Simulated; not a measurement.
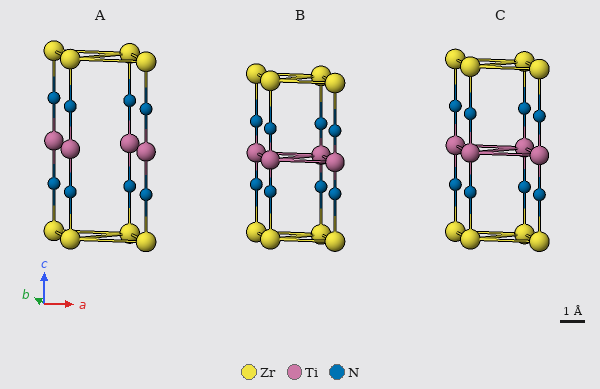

3 geometries from one relaxation of crystalline ZrTiN$_{2}$ (a generated structure, set up in P6/mmm) (coarse preliminary run), in shuffled order. The picture is a ball-and-stick view of the cell of the calculation, seen slightly off an axis.

Method: DFT PBE, scalar-relativistic, plane waves, PAW. Set-up: plane-wave cutoff 420 eV; k-point mesh 6 × 6 × 4; occupations gaussian; smearing width 0.1 eV; collinear spin; cell and atoms relaxed; force threshold 0.04 eV/Å; at most 70 steps.

### Order the frames from highest to lowest energy.

B, C, A. They are steps 0, 2, 12, at +9.826 eV per cell of the calculation, +1.249 eV per cell of the calculation relative to the last. The largest moves relative to the cell, 0.30 Å, are those of N atoms. Zr and Ti stay in place. The drawn cell changes as follows: a = b 2.903 → 3.400 Å (+17.1 %), c 6.797 → 7.728 Å (+13.7 %); the volume changes by +56.0 %. Some distances before and after: Ti–Ti 2.903 → 3.400 Å, Zr–Zr 2.903 → 3.400 Å, N–Ti 1.352 → 1.836 Å, N–Zr 2.046 → 2.029 Å. The space group stays P6/mmm (No. 191). Over 9 accepted moves (12 points after the start) the energy falls by 9.826 eV per cell of the calculation. The largest force component goes from 19 to 0.0063 eV/Å. Pressure: 82.53 GPa at the start and 0.05 GPa at the end. The SCF was repeated 3 times at an unchanged geometry on a basis and grid sized afresh for the cell, which shifted the energy by 0.258 eV per cell of the calculation at most. The program noted that the starting moments weren't kept. The run may lie on a higher electronic state than the lowest, so the end point isn't shown to be the ground-state structure.

Run time: the PBE cell relaxation behind this (4 atoms in its input) took 69 s on one thread of Intel Xeon Platinum 8259CL (Skylake/Cascade Lake), with a peak memory of 0.47 GiB. Launch command: `dft run input.yaml --threads 1 --pin off --max-ram 2560MiB --backend cpu --events-out ev --progress --plain --runs-dir out`. The host was shared, so the time is rough. The program was a development build.
